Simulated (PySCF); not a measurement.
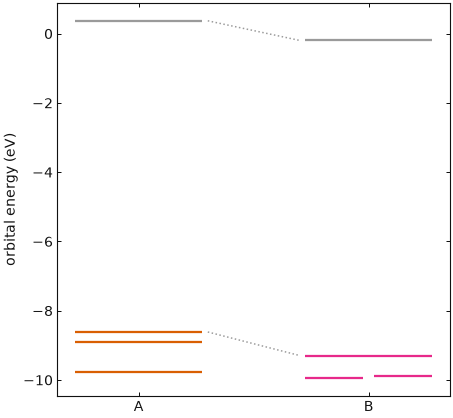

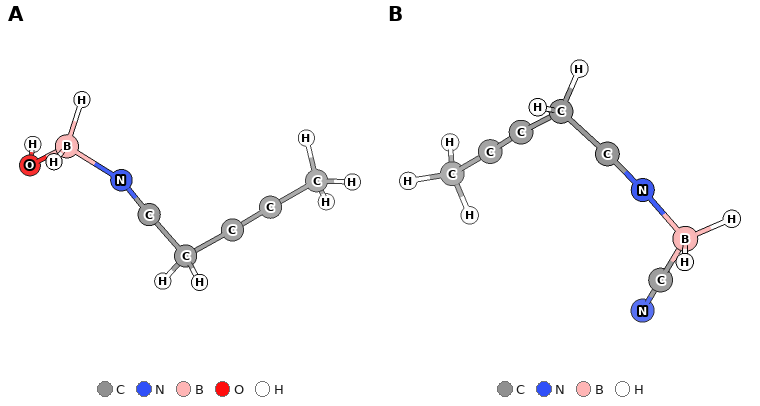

Related molecules: A is C₅H₈BNO, SMILES CC#CCC#[N+][BH2-]O; B is C₆H₇BN₂, SMILES CC#CCC#[N+][BH2-]C#N. Frontier orbital energies, CAM-B3LYP/def2-SVPD with PySCF 2.14.0, at a GFN2-xTB geometry (no frequency check); drawn are at most three filled levels and, in grey, the LUMO with any level within 0.03 eV of it; dotted lines join the HOMOs and the LUMOs.

What does the change do to the frontier levels?

From A to B the HOMO falls by 0.68 eV and the LUMO falls by 0.57 eV, so the separation goes from 8.99 to 9.10 eV.

Limits of at least one run: empty levels above zero depend strongly on the basis; the tight-binding geometry is rougher than a DFT one and adds to the error.

Of two timed runs behind this (TDDFT CAM-B3LYP/def2-SVPD; inputs of 16 atoms), the shorter took 1.7 min of wall time and the longer 2 min, on one thread of Arm Neoverse N1. The hosts were shared with other jobs, which can slow a run.
